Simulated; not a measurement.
# CaO/NaF: band offsets and transmission through a thin layer

Aim: the band alignment of CaO/NaF and what a thin layer of the second crystal passes. The lead is CaO rock salt(001) and the layer set into it NaF rock salt(001), on a common net of side 3.369 Å (-1.4 % and +1.4 % against typed lattice constants near PBE's). Layer spacings come from each crystal relaxed along the normal on that net, and the joins take the mean spacing. The first steps treat the bulk crystals alone.

Calculated with an electronic-structure code; PBE DFT, plane waves, PAW files, in the first sound run; inputs show where later runs differ.

### Step 1. The starting structure

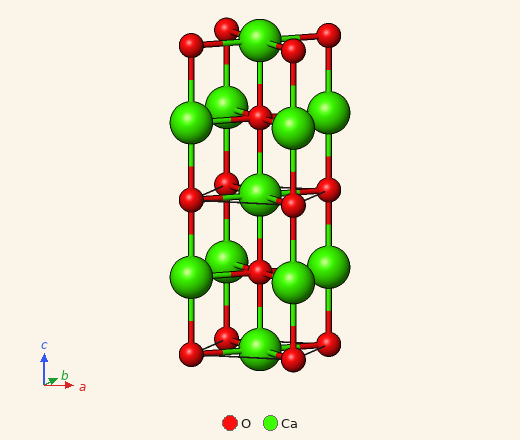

The cell as given, slightly off an axis (oxygen red, calcium green). 1×1×2 cells are drawn. Some periodic images of atoms are drawn too.

### Step 2. Relaxing along the normal, strain -0.0136, crystal CaO rock salt(001)

The crystal is held to the common net and relaxed along the normal.

Input file input.yaml:

```yaml
crystal:
  lattice:
    - [3.369, 0.0, 0.0]
    - [0.0, 3.369, 0.0]
    - [0.0, 0.0, 4.8758601559]
  atoms:
    - { symbol: O, position: [0.0, 0.0, 0.0] }
    - { symbol: Ca, position: [0.5, 0.5, 0.0] }
    - { symbol: O, position: [0.5, 0.5, 0.5] }
    - { symbol: Ca, position: [0.0, 0.0, 0.5] }
kpoints:
  mp_grid: { grid: [8, 8, 6] }
scf:
  occupations: { method: fixed }
  max_iter: 120
hamiltonian:
  xc: pbe
output: {}
relax:
  f_tol: 0.01
  max_steps: 40
  cell: { fix: [a, b, angles] }
```

Started as:

```sh
$ dft run input.yaml --threads 4 --pin off --max-ram 10240MiB --backend cpu --events-out ev --progress --plain --runs-dir out
```

Numbers of over 12 decimals in the logs are rounded to 6 here.

The log of the run:

```text
Engine: dft, aarch64-unknown-linux-gnu
Pseudopotentials: kind: paw
Pseudopotential: O, paw, valence charge 6, recommended cutoff 420 eV (normal), O.paw
Pseudopotential: Ca, paw, valence charge 10, recommended cutoff 420 eV (normal), Ca.paw
Functional definition: PBE
  parameter kappa = 0.804
  parameter beta = 0.066725
  exchange = pbe_x(kappa = kappa, mu = beta*pi^2/3)
  correlation = pbe_c(beta = beta)
Crystal: 4 atoms, lattice volume = 55.342 Å³
Basis set: ecut = 420 eV, 1073 PW (Γ), exchange–correlation on 48×48×72 points (8 copies of the dense FFT grid, shifted against one another)
Bands: 20, of which v1, the nominal top of the filled ones, is band 16 counted from 1 (15 counted from 0)
Symmetry: 32 space group operations
Space group: I4/mmm (ITA 139), of the structure as read, at distance tolerance 3.8e-5 Å
k-points: 60 of 384
Non-local potential: O, projectors of the file, l = 0: 2, l = 1: 2, l = 2: 1
Non-local potential: Ca, projectors of the file, l = 0: 3, l = 1: 2, l = 2: 2
PAW form: soft (Blöchl's): semilocal exchange-correlation on the pseudo side does not see the compensation charge
PAW one-centre angular grid: O, 110 points (default); XC on 64 Gauss nodes
PAW one-centre angular grid: Ca, 110 points (default); XC on 64 Gauss nodes
Initial density: superposition of atomic densities (neutral atoms: chi_scale 0, normalization atom), corrected by the library's trained network
Initial wavefunctions: pseudopotential atomic-orbital guess
Functional: x = pbe(κ = 0.804, μ = 0.219515), c = pbe(β = 0.066725)
SCF iter   1: F=—  HF=-4775.429520 eV  |F-HF|=—  |Δ(HF+E_count)|=         —  Δρ=8.29e-4  dr2=2.80e-4  ethr=1.77e-3  ⟨swp⟩=4.0  Hψ=5471  notcnv=0  defer=86
preconditioner: auto → none  [insulator: Δε(μ)=3.613 eV  Ē_g=17.119 eV  n_scr=14 (ndim 8)  ℏωp=26.4 eV  f_vac=0.000  ε∞_Penn≈3.4]
SCF iter   2: F=—  HF=-4775.429894 eV  |F-HF|=—  |Δ(HF+E_count)|=   3.74e-4  Δρ=1.48e-3  dr2=1.24e-3  ethr=8.76e-7  ⟨swp⟩=2.2  Hψ=2759  notcnv=0  defer=116
SCF iter   3: F=—  HF=-4775.429684 eV  |F-HF|=—  |Δ(HF+E_count)|=   2.10e-4  Δρ=5.45e-4  dr2=1.82e-4  ethr=8.76e-7  ⟨swp⟩=2.0  Hψ=1748  notcnv=0  defer=105
SCF iter   4: F=—  HF=-4775.429731 eV  |F-HF|=—  |Δ(HF+E_count)|=   4.70e-5  Δρ=1.83e-4  dr2=1.85e-5  ethr=5.67e-7  ⟨swp⟩=2.0  Hψ=1771  notcnv=0  defer=118
SCF iter   5: F=—  HF=-4775.429719 eV  |F-HF|=—  |Δ(HF+E_count)|=   1.22e-5  Δρ=8.43e-5  dr2=4.30e-6  ethr=5.77e-8  ⟨swp⟩=2.2  Hψ=1959  notcnv=0  defer=33
SCF iter   6: F=—  HF=-4775.429718 eV  |F-HF|=—  |Δ(HF+E_count)|=   5.59e-7  Δρ=5.18e-5  dr2=1.73e-6  ethr=1.35e-8  ⟨swp⟩=1.0  Hψ=1200  notcnv=0  defer=34
SCF iter   7: F=-4775.429718 eV  HF=-4775.429718 eV  |F-HF|=2.13e-8  |Δ(HF+E_count)|=   3.68e-7  Δρ=6.13e-6  dr2=2.48e-8  ethr=3.13e-10  ⟨swp⟩=3.0  Hψ=4260  notcnv=0
SCF 1 converged in 7 iterations: F = -4775.429718 eV  dr2 = 2.48e-8
  greatest PAW one-centre occupation: 0.995 electrons in one spin orbital (limit 2), on the Ca atom at site 3 (counted from 0), in its partial waves of l = 0
relax step   1: F+E_penalty+E_count = -4775.42971776 eV  Δ(F+E_penalty+E_count) = +0.000e0 eV  max|allowed force component| = 5.436e-30 eV/Å  Δτ_max = 0.0000 Å  P = +2.147 GPa  Ω = 55.342 Å³  fix = [a, b, alpha, beta, gamma]  reactions: a +3.333, b +3.333 GPa  (7 SCF iters, dr2 threshold 1.00e-7 eV, accepted)
Crystal: 4 atoms, lattice volume = 55.291 Å³
Initial density: handed on by an earlier stage of this run
Initial wavefunctions: those handed on with the density
iter 1 solved again at ethr=6.69e-9 eV; its pass at ethr=3.10e-3 eV (dr2=2.14e-6 eV) is discarded
SCF iter   1: F=—  HF=-4775.429905 eV  |F-HF|=—  |Δ(HF+E_count)|=         —  Δρ=9.88e-5  dr2=3.85e-6  ethr=6.69e-9  ⟨swp⟩=3.2  Hψ=6235  notcnv=0  defer=53
preconditioner: auto → none  [insulator: Δε(μ)=3.615 eV  Ē_g=17.122 eV  n_scr=14 (ndim 8)  ℏωp=26.4 eV  f_vac=0.000  ε∞_Penn≈3.4]
SCF iter   2: F=—  HF=-4775.429891 eV  |F-HF|=—  |Δ(HF+E_count)|=   1.36e-5  Δρ=4.15e-5  dr2=7.40e-7  ethr=6.69e-9  ⟨swp⟩=2.0  Hψ=2160  notcnv=0  defer=60
SCF iter   3: F=—  HF=-4775.429891 eV  |F-HF|=—  |Δ(HF+E_count)|=   8.70e-8  Δρ=3.45e-5  dr2=5.94e-7  ethr=2.31e-9  ⟨swp⟩=2.8  Hψ=2085  notcnv=0  defer=59
SCF iter   4: F=-4775.429891 eV  HF=-4775.429891 eV  |F-HF|=3.91e-9  |Δ(HF+E_count)|=   1.33e-7  Δρ=5.25e-6  dr2=6.09e-9  ethr=3.90e-10  ⟨swp⟩=2.3  Hψ=4077  notcnv=0
SCF 2 converged in 4 iterations: F = -4775.429891 eV  dr2 = 6.09e-9
relax step   2: F+E_penalty+E_count = -4775.42989128 eV  Δ(F+E_penalty+E_count) = -1.735e-4 eV  max|allowed force component| = 4.622e-30 eV/Å  Δτ_max = 0.0000 Å  P = +2.248 GPa  Ω = 55.291 Å³  energy of the carried Pulay correction = +1.315e-4 eV  fix = [a, b, alpha, beta, gamma]  reactions: a +3.391, b +3.391 GPa  (4 SCF iters, dr2 threshold 1.25e-7 eV, accepted)
Initial wavefunctions: pseudopotential atomic-orbital guess (no wavefunctions were taken with the density)
iter 1 solved again at ethr=1.34e-6 eV; its pass at ethr=3.10e-3 eV (dr2=4.29e-4 eV) is discarded
SCF iter   1: F=—  HF=-4775.429800 eV  |F-HF|=—  |Δ(HF+E_count)|=         —  Δρ=1.16e-5  dr2=1.90e-8  ethr=1.34e-6  ⟨swp⟩=2.1  Hψ=8195  notcnv=0  defer=113
eigensolver tolerance schedule: the retry pair's looser diagonalisation over-reported the residual by 22572.14 of it (diagonalisation noise at an unbounded share of the residual, at the tolerance the schedule requests for it); recorded, not acted on — ethr = c·dr2/N_el stays at c = 1.0e-1
preconditioner: auto → none  [insulator: Δε(μ)=3.616 eV  Ē_g=17.122 eV  n_scr=14 (ndim 8)  ℏωp=26.4 eV  f_vac=0.000  ε∞_Penn≈3.4]
SCF iter   2: F=—  HF=-4775.429787 eV  |F-HF|=—  |Δ(HF+E_count)|=   1.25e-5  Δρ=7.62e-6  dr2=1.14e-8  ethr=5.94e-11  ⟨swp⟩=3.0  Hψ=2906  notcnv=0  defer=82
SCF iter   3: F=—  HF=-4775.429787 eV  |F-HF|=—  |Δ(HF+E_count)|=   6.88e-9  Δρ=4.09e-6  dr2=3.29e-9  ethr=3.57e-11  ⟨swp⟩=2.0  Hψ=1577  notcnv=0  defer=82
SCF iter   4: F=—  HF=-4775.429787 eV  |F-HF|=—  |Δ(HF+E_count)|=   5.74e-9  Δρ=2.86e-6  dr2=1.64e-9  ethr=1.03e-11  ⟨swp⟩=2.0  Hψ=1631  notcnv=0  defer=82
SCF iter   5: F=-4775.429787 eV  HF=-4775.429787 eV  |F-HF|=1.82e-12  |Δ(HF+E_count)|=   2.44e-9  Δρ=2.17e-7  dr2=8.31e-12  ethr=1.00e-12  ⟨swp⟩=3.1  Hψ=5171  notcnv=0
SCF 3 converged in 5 iterations: F = -4775.429787 eV  dr2 = 8.31e-12
relax step   3: F+E_penalty+E_count = -4775.42978730 eV  Δ(F+E_penalty+E_count) = +1.040e-4 eV  max|allowed force component| = 1.609e-30 eV/Å  Δτ_max = 0.0000 Å  P = +2.243 GPa  Ω = 55.291 Å³  fix = [a, b, alpha, beta, gamma]  reactions: a +3.389, b +3.389 GPa  stress off target by 4.84e-2 GPa on what of the cell is left free  SCF on the basis re-selected at this cell (its energy is not comparable with the rows above)  (5 SCF iters)
basis re-selected at this cell: Δ(F+E_penalty+E_count) = +1.040e-4 eV, ΔP = -0.004 GPa vs the last step (what re-selecting the basis moved, of the pressure what is left beyond the Pulay correction that the steps carried, after the strain that the cell walked since its last selection, with what the two solves' SCF thresholds leave and, on support functions, any second-order correction that the steps lacked; it is no m [...]
SCF converged after 5 iterations
Free energy (F): -4775.429787 eV
Harris-Foulkes:  -4775.429787 eV  (|F-HF|=1.82e-12)
Internal energy: -4775.429787 eV  (E = F + TS)
E sigma→0 (E₀):  -4775.429787 eV
Fermi energy:    7.756859 eV
--- Per-component energies (eV) ---
  E_band       = -200.135794
  E_kinetic    = 912.803545
  E_local      = -1779.671666  (includes V_loc(G=0)·N_el)
  E_nonlocal   = 223.044382
  E_hartree    = 590.381879
  E_xc         = -426.731097
  E_vxc        = -536.907501  (∫ρ·V_xc dr)
  E_paw        = -2032.662199  (= ΣΔE_a)
  E_vpaw       = -200.173129  (= ΣTr[D̂ρ^β])
  E_aug_tail   = 0.004826  (compensation charges beyond the density's cutoff)
  E_ewald      = -2262.599457
  E_smearing   = -0.000000  (= −TS)
  E_closure    = -0.000000  (closes the sum)
  Σ components = -4775.429787   (vs F -4775.429787, Δ=0.00e0)
--- Forces (eV/Å), atoms counted from 1 ---
  atom   1  O      0.00000000    -0.00000000     0.00000000
  atom   2  Ca     0.00000000    -0.00000000     0.00000000
  atom   3  O     -0.00000000     0.00000000     0.00000000
  atom   4  Ca     0.00000000     0.00000000    -0.00000000
  max |Σ_I F_I| component: 6.14e-30 eV/Å
--- Stress (GPa, compression-positive) ---
        3.388826      -0.000000       0.000000
       -0.000000       3.388826       0.000000
        0.000000       0.000000      -0.048447
  P = ⅓ Tr σ = 2.2431 GPa (22.431 kbar)
--- Relaxed structure (2 steps of the walk, 2 accepted, 1 SCFs on fresh bases) ---
  F+E_penalty+E_count = -4775.42978730 eV   max|allowed force component| = 1.609e-30 eV/Å   (the final SCF, on the basis selected at the relaxed cell)
  cell:  # Å, volume = 55.2908 Å³
    - [3.369, 0, 0.0]
    - [0, 3.369, 0.0]
    - [0.0, 0.0, 4.871371]
  atoms:
    - { symbol: O, position: [0.0, 0.0, 0.0] }
    - { symbol: Ca, position: [0.5, 0.5, 0.0] }
    - { symbol: O, position: [0.5, 0.5, 0.5] }
    - { symbol: Ca, position: [0.0, 0.0, 0.5] }
```

Elapsed: 1.8 s, on 4 threads of Arm Neoverse V2, shared host; peak memory 0.36 GiB; 6.3 s of CPU time.

Little changed from the start: no atom moved by 0.005 Å and no cell edge by 0.1 %.

Numbers from this step:

* free energy: -4775.4298 eV
* Fermi energy: 7.757 eV
* pressure: 2.243 GPa

### Step 3. Band edges, strain -0.0136, crystal CaO rock salt(001)

The band edges of this cell are searched, off the mesh as well.

Changes to input.yaml since step 2:

```diff
@@ -4,3 +4,3 @@
     - [0.0, 3.369, 0.0]
-    - [0.0, 0.0, 4.8758601559]
+    - [0.0, 0.0, 4.8713707814]
   atoms:
@@ -12,2 +12,3 @@
   mp_grid: { grid: [8, 8, 6] }
+  band_path: { path: [VBM, CBM], npoints: 24 }
 scf:
@@ -17,6 +18,7 @@
   xc: pbe
-output: {}
-relax:
-  f_tol: 0.01
-  max_steps: 40
-  cell: { fix: [a, b, angles] }
+output:
+  eigenvalues: true
+checkpoint:
+  write: CaO.run
+  compress: false
+  write_wavefunctions: false
```

The log of the run:

```text
[...]
Crystal: 4 atoms, lattice volume = 55.291 Å³
Basis set: ecut = 420 eV, 1073 PW (Γ)
Bands: 20, of which v1, the nominal top of the filled ones, is band 16 counted from 1 (15 counted from 0)
Symmetry: 32 space group operations
[...]
k-points: 60 of 384
[...]
SCF iter   1: F=—  HF=-4775.429498 eV  |F-HF|=—  |Δ(HF+E_count)|=         —  Δρ=8.27e-4  dr2=2.78e-4  ethr=1.77e-3  ⟨swp⟩=4.0  Hψ=5472  notcnv=0  defer=86
[...]
SCF iter   8: F=-4775.429749 eV  HF=-4775.429749 eV  |F-HF|=1.67e-8  |Δ(HF+E_count)|=   2.86e-8  Δρ=5.47e-6  dr2=1.90e-8  ethr=3.13e-10  ⟨swp⟩=4.8  Hψ=4047  notcnv=0
SCF 1 converged in 8 iterations: F = -4775.429749 eV  dr2 = 1.90e-8
[...]
NSCF: frozen V_eff on 40 k-points
[...]
SCF converged after 8 iterations
Free energy (F): -4775.429749 eV
[...]
Internal energy: -4775.429749 eV  (E = F + TS)
E sigma→0 (E₀):  -4775.429749 eV
Fermi energy:    7.756853 eV
[...]
--- Band table (eV; the first three rows and the last of 60) ---
  k-point 0: bands = [... 12 lower, 7.4051, 7.7055, 7.7569, 7.7569, 11.4407, 12.4856, 13.8896, 14.0411]
  k-point 1: bands = [... 12 lower, 7.4074, 7.4074, 7.7048, 7.7048, 11.5619, 12.9197, 13.6544, 14.2900]
  k-point 2: bands = [... 12 lower, 7.4261, 7.4261, 7.5902, 7.5902, 11.9134, 13.0922, 13.7271, 14.9483]
  k-point 59: bands = [... 12 lower, 6.7286, 6.7286, 6.7286, 6.7286, 13.9709, 13.9709, 13.9709, 13.9709]
```

Elapsed: 1.6 s, on 4 threads; peak memory 0.33 GiB; 5.6 s of CPU time.

Numbers from this step:

| Quantity | Value |
| --- | --- |
| free energy | -4775.4297 eV |
| gap on the k-mesh | 3.616 eV |
| gap on path | 3.616 eV, by band count; negative where bands overlap |
| edge places on path | 0, 1.319 1/A along the path |

The electronic bands at the labelled points (eV, zero at the Fermi level (highest filled level under fixed occupations); v1 is the highest filled band, c1 the lowest empty one):

```
point     v4     v3     v2     v1    c1    c2    c3    c4
  VBM  -0.35  -0.05   0.00   0.00  3.68  4.73  6.13  6.28
  CBM  -0.43  -0.43  -0.39  -0.39  3.62  3.62  8.06  8.06
```

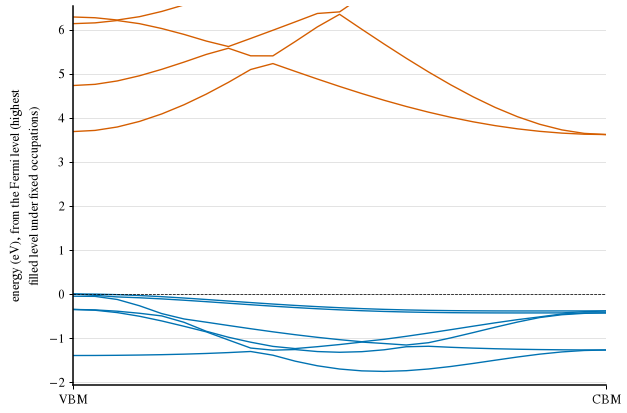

Electronic bands along the path; lines of filled and empty bands in two colours.

The searched edges give 3.62 eV, as on the mesh.

### Step 4. Relaxing along the normal, strain 0.0137, crystal NaF rock salt(001)

System of this step: NaF. It takes space group I4/mmm (No. 139, tetragonal). The conventional cell has a = 3.369 Å, b = 3.369 Å, c = 4.655 Å, α = 90.00°, β = 90.00°, γ = 90.00°. Nearest to F lie 6 Na at 2.33 to 2.38 Å. Nearest to Na lie 6 F at 2.33 to 2.38 Å. Farther neighbours and most contacts between anions are not listed.

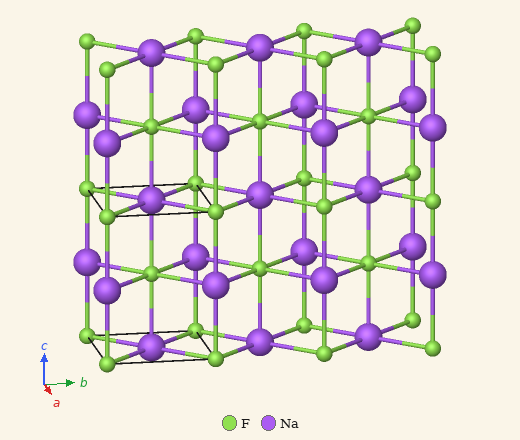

The cell of this step (fluorine green, sodium purple). 1×3×2 cells are drawn. Some periodic images of atoms are drawn too.

The crystal is held to the common net and relaxed along the normal.

Input file input.yaml:

```yaml
crystal:
  lattice:
    - [3.369, 0.0, 0.0]
    - [0.0, 3.369, 0.0]
    - [0.0, 0.0, 4.6548601559]
  atoms:
    - { symbol: F, position: [0.0, 0.0, 0.0] }
    - { symbol: Na, position: [0.5, 0.5, 0.0] }
    - { symbol: F, position: [0.5, 0.5, 0.5] }
    - { symbol: Na, position: [0.0, 0.0, 0.5] }
kpoints:
  mp_grid: { grid: [8, 8, 6] }
scf:
  occupations: { method: fixed }
  max_iter: 120
hamiltonian:
  xc: pbe
output: {}
relax:
  f_tol: 0.01
  max_steps: 40
  cell: { fix: [a, b, angles] }
```

The log of the run:

```text
[...]
Crystal: 4 atoms, lattice volume = 52.833 Å³
Basis set: ecut = 420 eV, 1039 PW (Γ), exchange–correlation on 48×48×64 points (8 copies of the dense FFT grid, shifted against one another)
Bands: 20, of which v1, the nominal top of the filled ones, is band 16 counted from 1 (15 counted from 0)
Symmetry: 32 space group operations
[...]
k-points: 60 of 384
[...]
SCF iter   1: F=—  HF=-4594.857350 eV  |F-HF|=—  |Δ(HF+E_count)|=         —  Δρ=5.15e-4  dr2=5.11e-5  ethr=1.77e-3  ⟨swp⟩=4.4  Hψ=4695  notcnv=0  defer=108
[...]
SCF iter   6: F=-4594.856504 eV  HF=-4594.856504 eV  |F-HF|=3.09e-10  |Δ(HF+E_count)|=   6.01e-9  Δρ=2.27e-6  dr2=9.18e-10  ethr=7.18e-11  ⟨swp⟩=1.9  Hψ=3601  notcnv=0
SCF 1 converged in 6 iterations: F = -4594.856504 eV  dr2 = 9.18e-10
[...]
relax step   1: F+E_penalty+E_count = -4594.85650407 eV  Δ(F+E_penalty+E_count) = +0.000e0 eV  max|allowed force component| = 1.158e-29 eV/Å  Δτ_max = 0.0000 Å  P = -0.668 GPa  Ω = 52.833 Å³  fix = [a, b, alpha, beta, gamma]  reactions: a -1.170, b -1.170 GPa  (6 SCF iters, dr2 threshold 1.00e-7 eV, accepted)
Crystal: 4 atoms, lattice volume = 52.881 Å³
[...]
SCF iter   1: F=—  HF=-4594.856685 eV  |F-HF|=—  |Δ(HF+E_count)|=         —  Δρ=8.97e-5  dr2=3.07e-6  ethr=8.92e-9  ⟨swp⟩=2.0  Hψ=5353  notcnv=0  defer=8
automatic band count: iteration 1 solves 19 bands in place of 20: the levels show a gap, and the empty bands left out lie too high to hold charge; the band table lists the bands solved (type scf.n_extra_bands for more)
[...]
SCF iter   2: F=—  HF=-4594.856458 eV  |F-HF|=—  |Δ(HF+E_count)|=   2.27e-4  Δρ=4.50e-5  dr2=5.13e-7  ethr=8.92e-9  ⟨swp⟩=2.0  Hψ=2190  notcnv=0  defer=32
SCF iter   3: F=-4594.856458 eV  HF=-4594.856458 eV  |F-HF|=2.29e-8  |Δ(HF+E_count)|=   2.49e-9  Δρ=1.41e-5  dr2=5.45e-8  ethr=8.72e-10  ⟨swp⟩=3.8  Hψ=3507  notcnv=0
SCF 2 converged in 3 iterations: F = -4594.856458 eV  dr2 = 5.45e-8
relax step   2: F+E_penalty+E_count = -4594.85645834 eV  Δ(F+E_penalty+E_count) = +4.573e-5 eV  max|allowed force component| = 1.219e-29 eV/Å  Δτ_max = 0.0000 Å  P = -0.716 GPa  Ω = 52.881 Å³  energy of the carried Pulay correction = -1.309e-4 eV  fix = [a, b, alpha, beta, gamma]  reactions: a -1.193, b -1.193 GPa  (3 SCF iters, dr2 threshold 2.79e-7 eV, accepted)
Crystal: 4 atoms, lattice volume = 52.996 Å³
[...]
SCF iter   4: F=-4594.856232 eV  HF=-4594.856232 eV  |F-HF|=2.44e-8  |Δ(HF+E_count)|=   5.93e-8  Δρ=1.41e-5  dr2=6.04e-8  ethr=4.34e-10  ⟨swp⟩=3.0  Hψ=4101  notcnv=0
SCF 3 converged in 4 iterations: F = -4594.856232 eV  dr2 = 6.04e-8
relax step   3: F+E_penalty+E_count = -4594.85623197 eV  Δ(F+E_penalty+E_count) = +2.264e-4 eV  max|allowed force component| = 4.856e-30 eV/Å  Δτ_max = 0.0000 Å  P = -0.827 GPa  Ω = 52.996 Å³  energy of the carried Pulay correction = -4.436e-4 eV  fix = [a, b, alpha, beta, gamma]  reactions: a -1.244, b -1.244 GPa  (4 SCF iters, dr2 threshold 1.39e-7 eV, accepted)
[...]
SCF iter   6: F=-4594.856670 eV  HF=-4594.856670 eV  |F-HF|=6.18e-11  |Δ(HF+E_count)|=   1.67e-9  Δρ=2.23e-7  dr2=8.15e-12  ethr=1.00e-12  ⟨swp⟩=4.0  Hψ=3690  notcnv=0
SCF 4 converged in 6 iterations: F = -4594.856670 eV  dr2 = 8.15e-12
relax step   4: F+E_penalty+E_count = -4594.85666982 eV  Δ(F+E_penalty+E_count) = -4.378e-4 eV  max|allowed force component| = 2.601e-30 eV/Å  Δτ_max = 0.0000 Å  P = -0.810 GPa  Ω = 52.996 Å³  fix = [a, b, alpha, beta, gamma]  reactions: a -1.234, b -1.234 GPa  stress off target by 3.89e-2 GPa on what of the cell is left free  SCF on the basis re-selected at this cell (its energy is not comparable with the rows above)  (6 SCF iters)
basis re-selected at this cell: Δ(F+E_penalty+E_count) = -4.378e-4 eV, ΔP = +0.018 GPa vs the last step (what re-selecting the basis moved, of the pressure what is left beyond the Pulay correction that the steps carried, after the strain that the cell walked since its last selection, with what the two solves' SCF thresholds leave and, on support functions, any second-order correction that the steps lacked; it is no m [...]
SCF converged after 6 iterations
Free energy (F): -4594.856670 eV
[...]
Internal energy: -4594.856670 eV  (E = F + TS)
E sigma→0 (E₀):  -4594.856670 eV
Fermi energy:    0.571216 eV
[...]
--- Stress (GPa, compression-positive) ---
       -1.234086      -0.000000       0.000000
       -0.000000      -1.234086       0.000000
        0.000000       0.000000       0.038949
  P = ⅓ Tr σ = -0.8097 GPa (-8.097 kbar)
--- Relaxed structure (3 steps of the walk, 3 accepted, 1 SCFs on fresh bases) ---
[...]
cell:  # Å, volume = 52.9958 Å³
    - [3.369, 0, 0.0]
    - [0, 3.369, 0.0]
    - [0.0, 0.0, 4.669170]
  atoms:
    - { symbol: F, position: [0, 0, 0.0] }
    - { symbol: Na, position: [0.5, 0.5, 0.0] }
    - { symbol: F, position: [0.5, 0.5, 0.5] }
    - { symbol: Na, position: [0, 0, 0.5] }
```

The job ended after 1.9 s (4 threads; peak memory 0.35 GiB; 6.6 s of CPU time).

The steps of the relaxation:

```
step  energy less that of the first step (eV)  largest force component (eV/Å)  pressure (GPa)  volume (Å³)
   1                                   0.0000                          0.0000           -0.67        52.83
   2                                   0.0000                          0.0000           -0.72        52.88
   3                                   0.0003                          0.0000           -0.83        53.00
  4*                                  -0.0002                          0.0000           -0.81        53.00
```

Relaxation steps marked * repeat the geometry before them on a plane-wave basis chosen anew for their cell, so energy and pressure can jump there.

The run keeps the 32 symmetry operations that it works with, so distortions that break them were not tested.

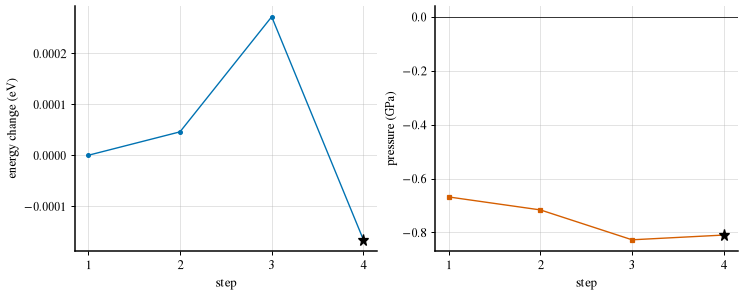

Energy and pressure along the relaxation. Stars mark steps on a basis chosen anew.

```
conventional cell, symmetrised  before  after  change
                         a (Å)   3.369  3.369  +0.0 %
                         b (Å)   3.369  3.369  +0.0 %
                         c (Å)   4.655  4.669  +0.3 %
              volume (Å³/atom)   13.21  13.25  +0.3 %
```

The relaxed structure:

```xyz
4
Lattice="3.3690 0.0000 0.0000 0.0000 3.3690 0.0000 0.0000 0.0000 4.6692" Properties=species:S:1:pos:R:3 pbc="T T T"
F     0.0000    0.0000    0.0000
Na    1.6845    1.6845    0.0000
F     1.6845    1.6845    2.3346
Na    0.0000    0.0000    2.3346
```

Numbers from this step:

- free energy: -4594.8567 eV
- Fermi energy: 0.5712 eV
- pressure: -0.8097 GPa

The cell grew by 0.3 % in volume.

[end of part 1 of 5]

[Logs are printed without paths, hosts, clocks, repeated set-up lines and the standing remarks that a program may print on its own settings, such as how far it seeks lower states.]

[Hosts, paths, dates, database ids (printed as entryN), source tags and the programs' standing remarks are cut or masked in the printed files.]
